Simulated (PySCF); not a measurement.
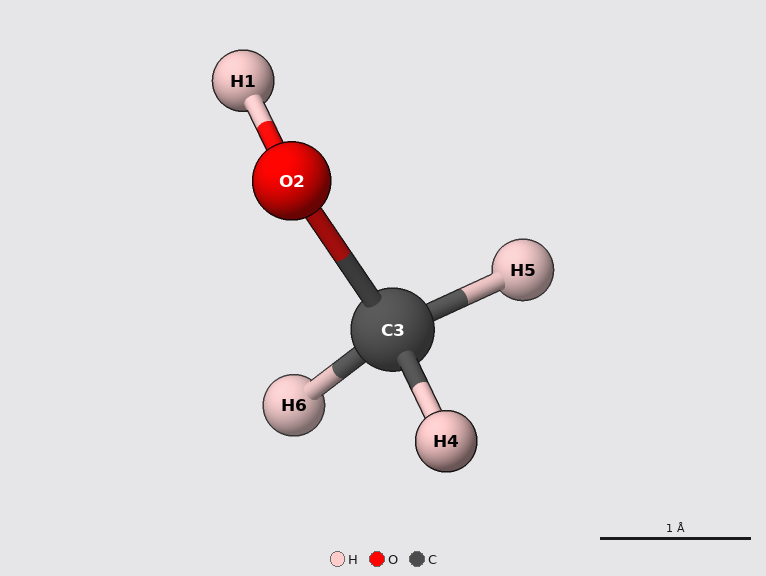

Atoms carry their numbers in the input. The geometry was computed by an optimisation with PBE0-D4/def2-TZVP. No frequency run is at hand to confirm it as a minimum.

Question: What is the geometry at O2?

Answer: O2 has 2 neighbours (H1 at 0.96, C3 at 1.41 Å); the arrangement is bent.

Question: Describe the coordination of atom 3.

Answer: C3 has 4 neighbours (O2 at 1.41, H4 at 1.09, H5 at 1.10, H6 at 1.10 Å); the arrangement is tetrahedral.

Timing: the PBE0-D4/def2-TZVP relaxation behind this (6 atoms in its input) took 20 s on 4 threads of AMD EPYC. The host was shared with other jobs, which can slow a run.
